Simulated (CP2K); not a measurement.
# Trimethyl borate: O 1s absorption

Trimethyl borate (C₃H₉BO₃) as a free molecule: its O 1s excitations, computed by linear-response time-dependent DFT in CP2K (PBE with 45 % exact exchange, aug-cc-pVDZ basis) at a relaxed geometry; the core level is corrected by the GW2X method. Each line is drawn as a Gaussian of 0.6 eV full width. The dashed line marks the ionisation threshold.

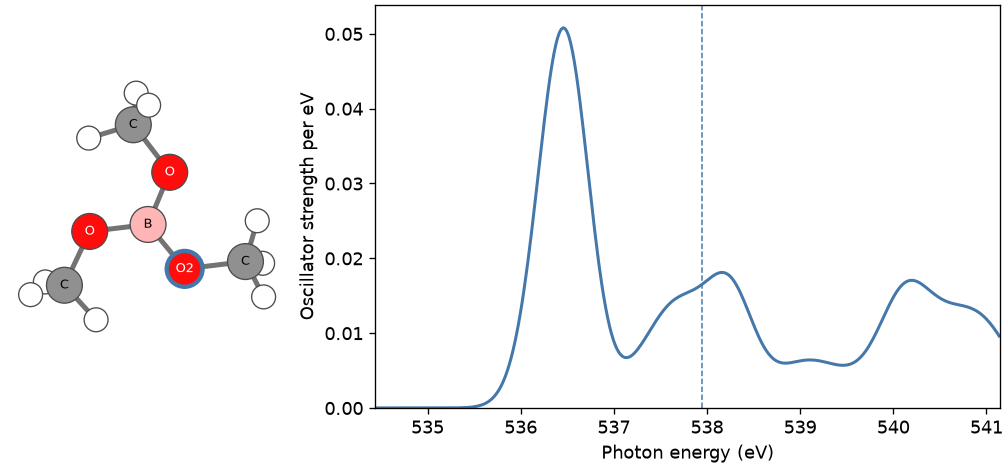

The first maximum lies at 536.5 eV, 1.5 eV below the threshold at 537.9 eV. O2 stands for three atoms with the same bonds; the curves are for one atom. Measured lines are widened by vibrations, which aren't included, and lines and thresholds may lie up to about 3 eV away. Above the threshold the continuum is cut into single lines by the finite basis, so their positions mean little.

Cost of the run (CP2K, core-level spectrum, PBEh(45%), all-electron, C3H9BO3, 16 atoms, basis aug-cc-pVDZ): 28 s of wall time on 4 threads of Arm Neoverse V1, shared host.
